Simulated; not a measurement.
# Na on the B site in BN: how the atoms around it move

Na on the B site in BN, a crystal with space group P6₃mc: charge state +1, in a supercell of 128 atoms whose total spin moment was set to 3 μB. The atoms were relaxed with r²SCAN.

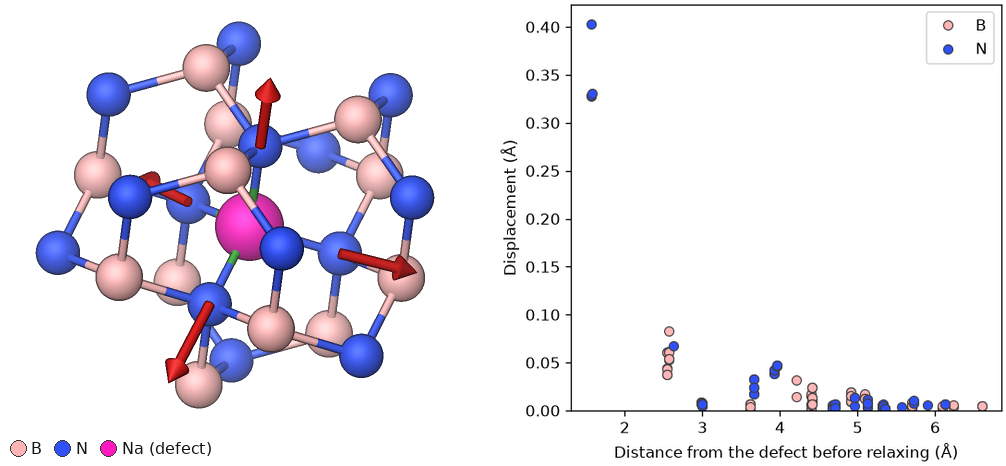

Left: the surroundings of the defect before relaxing, with arrows 4 times as long as the displacements. Right: how far each other atom moves.

The nearest neighbours of the Na atom are four N. Their distance from it grows from 1.56 to 1.91 Å on average. The largest displacement of another atom is 0.40 Å; beyond 4.9 Å, half the shortest distance between a defect and its periodic image, no atom moves by more than 0.02 Å.

Run time: 15 min on 4 threads of Arm Neoverse V1, shared host (relaxation of atoms, r2SCAN, spin-polarised, NaB63N64, 128 atoms, charge +1, k-mesh 1×1×1, cutoff 500 eV).
